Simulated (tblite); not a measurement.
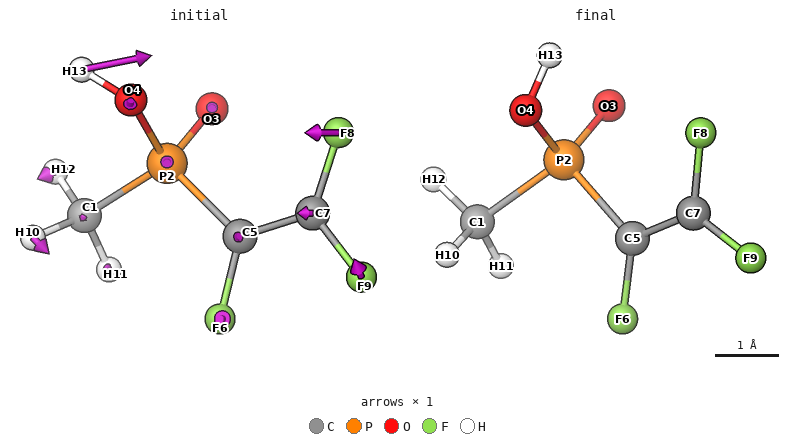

The structure of C3H4F3O2P before (left) and after (right) a relaxation, at one scale. The purple arrows give the displacements, at their true length.

A ball-and-stick model, seen at a tilt.

Computed with tblite, GFN2-xTB geometry optimisation, gas phase. 

What changed between the two?

Over 95 geometry steps the energy falls by 22.6 kcal/mol. The largest move after the best rigid fit is that of H13, 1.18 Å. Largest moves by element: H 1.18 Å, F 0.63 Å, C 0.28 Å, O 0.27 Å, P 0.24 Å. Among the contacts that change: P2–O4 1.694 → 1.600 Å, C7–F9 1.375 → 1.319 Å, P2–C5 1.793 → 1.848 Å, O4–H13 1.003 → 0.961 Å. Bond angles that change, for instance: C5–C7–F9 115.6° → 129.0°, C1–P2–O3 107.4° → 118.9°, F8–C7–F9 120.4° → 111.0°. Among other motions, groups turn about P2–O4 by about 90°.
